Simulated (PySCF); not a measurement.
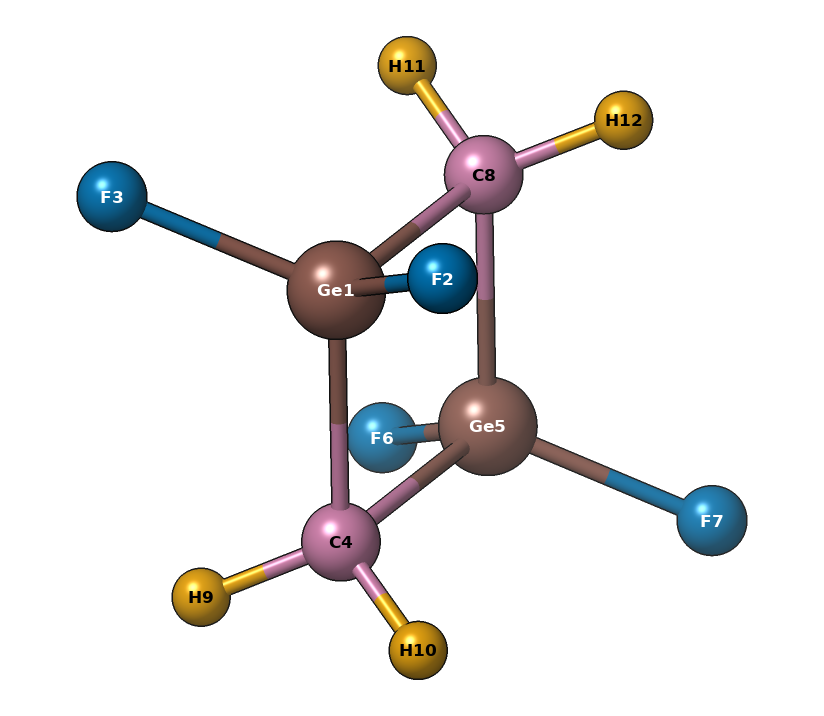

The geometry was computed by an optimisation with PBE0-D3(BJ)/def2-SVP. No frequency run is at hand to confirm it as a minimum. Electric field gradients from the ground-state density, PBE/pcJ-1 (pcSseg-1 on Ge) (PySCF 2.14.0), non-relativistic apart from any core potentials.

Give the largest field-gradient component, the quadrupole coupling constant and the asymmetry for 73Ge at Ge1 (Q = −196 mb).

```tsv
atom	V_zz (a.u.)	e²qQ/h (MHz)	η
Ge1	−1.288	59.3	0.97
```

Cost: the PBE/pcJ-1 Ge:pcSseg-1 indirect spin-spin coupling run behind this (12 atoms in its input) needed 2.7 min of wall time on one thread of Intel Xeon at 2.5 GHz, with a peak memory of 1.3 GiB. The host was shared with other jobs.
